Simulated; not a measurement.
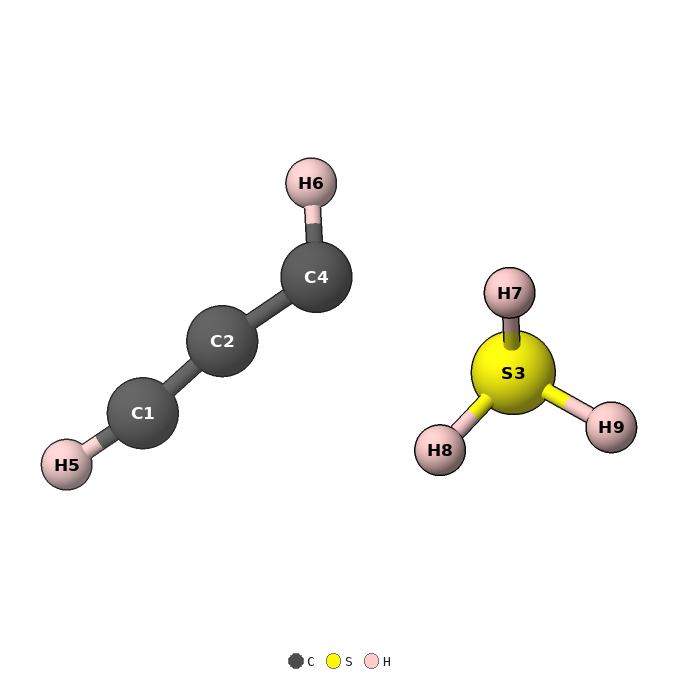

Atoms carry their numbers in the input. Charge +1, singlet. The geometry was computed by an optimisation with PBE-D4/def2-SVP. No frequency run is at hand to confirm it as a minimum.

Give these bond angles: C2–C1–H5, C1–C2–C4, C2–C4–H6.

| angle | degrees |
| --- | --- |
| C2–C1–H5 | 171.3 |
| C1–C2–C4 | 171.5 |
| C2–C4–H6 | 116.2 |

Timing: the calculation behind this (9 atoms in its input) took 29 s of wall time on 2 threads of Arm Neoverse V2. The host was shared, so the time is rough. The program was a development build.
